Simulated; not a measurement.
# Mg vacancy in MgS: how the atoms around it move

A Mg vacancy in MgS, a crystal with space group F4̄3m: charge state +1, in a supercell of 53 atoms whose total spin moment was set to 3 μB. The atoms were relaxed with r²SCAN.

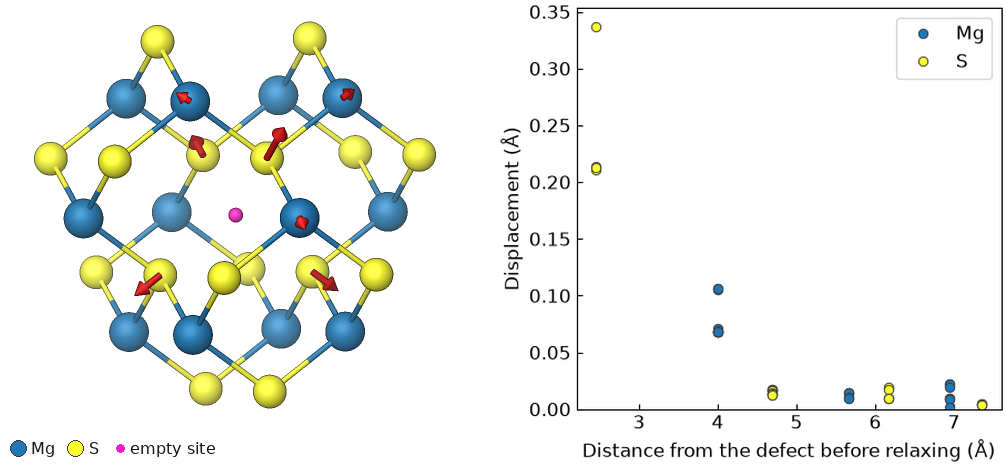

Left: the surroundings of the defect before relaxing, with arrows 4 times as long as the displacements. Right: how far each atom moves.

The nearest neighbours of the empty site are four S. Their distance from it grows from 2.45 to 2.70 Å on average. They don't all do so alike: afterwards they lie between 2.66 and 2.79 Å away. The largest displacement is 0.34 Å; beyond 6.0 Å, half the shortest distance between a defect and its periodic image, no atom moves by more than 0.03 Å.

Cost of the run (relaxation of atoms, r2SCAN, spin-polarised, Mg26S27, 53 atoms, charge +1, k-mesh 1×1×1, cutoff 500 eV): 5.3 min of wall time on 4 threads of Arm Neoverse V2, shared host.
